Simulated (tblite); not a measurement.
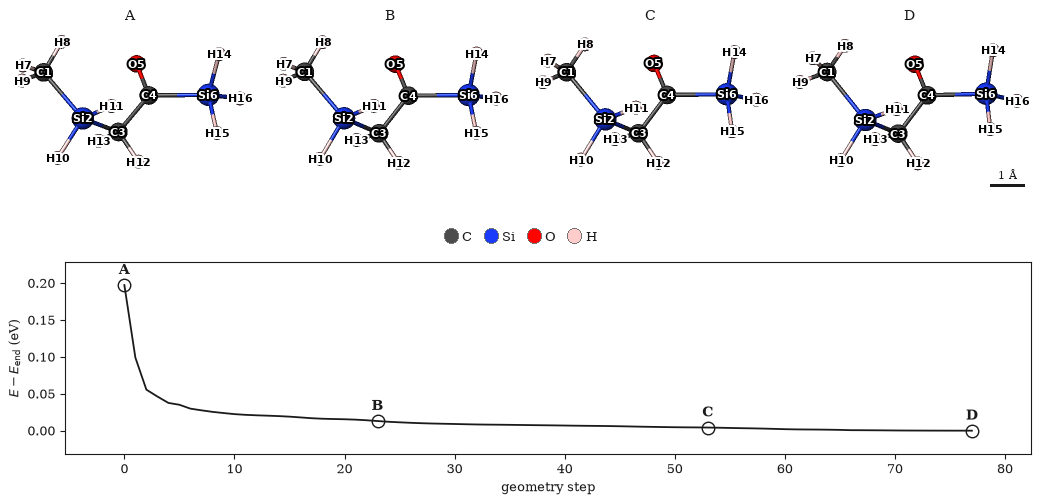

Frames of a relaxation of C3H10OSi2, marked on the history of the run. Style: ball-and-stick. Shown at a tilt.

These are results of GFN2-xTB geometry optimisation, gas phase (tblite 0.8.0), not measurements. 

Q: What happens along the run?

A: The largest move after the best rigid fit is that of H7, 0.38 Å. By element the largest moves are H 0.38 Å, Si 0.17 Å, C 0.15 Å, O 0.06 Å. Among the contacts that change: Si2–C3 1.850 → 1.922 Å, C4–Si6 1.890 → 1.923 Å, Si6–H14 1.490 → 1.460 Å, C1–Si2 1.865 → 1.893 Å. Among the angles between lasting bonds that change: Si2–C3–C4 114.7° → 108.1°, C4–Si6–H16 112.4° → 107.1°, H14–Si6–H15 106.4° → 111.4°. The energy falls by 0.197 eV in 77 geometry steps. Cost: 0.38 s on 1 thread of Arm Neoverse V2, with other jobs on the host. From step 0 to 23: H16 moves most (0.12 Å), energy −0.184 eV. From step 23 to 53: H atoms move most (0.16 Å), energy −0.009 eV. From step 53 to 77: H7 moves most (0.18 Å), energy −0.004 eV.
